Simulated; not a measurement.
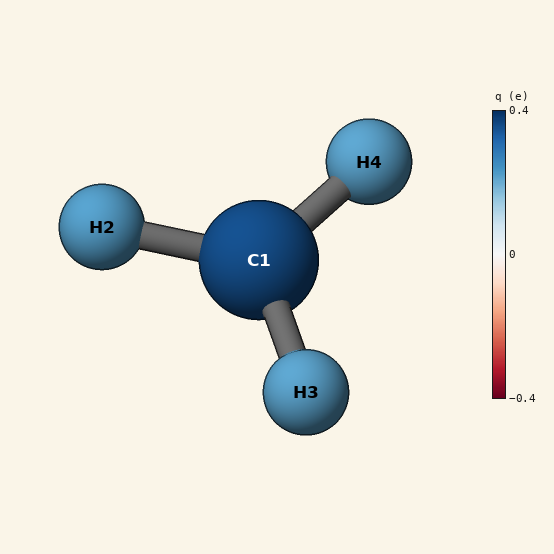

Atoms are coloured by their Mulliken charges. The species has charge +1 and is a spin singlet. Geometry: atoms displaced at random (about 0.015 Å) from a stationary point of GFN2-xTB. Method: RKS r2SCAN-D4/def2-TZVPP.

List the Mulliken charges.

```json
{"atom": "C1", "value (e)": "0.35"}
{"atom": "H2", "value (e)": "0.22"}
{"atom": "H3", "value (e)": "0.22"}
{"atom": "H4", "value (e)": "0.21"}
```

Mulliken values depend strongly on the basis set and can even reverse the polarity of a bond.

Run time: the r2SCAN-D4/def2-TZVPP run behind this (4 atoms in its input) took 0.55 s on 4 threads (processor not recorded). The program was a development build.
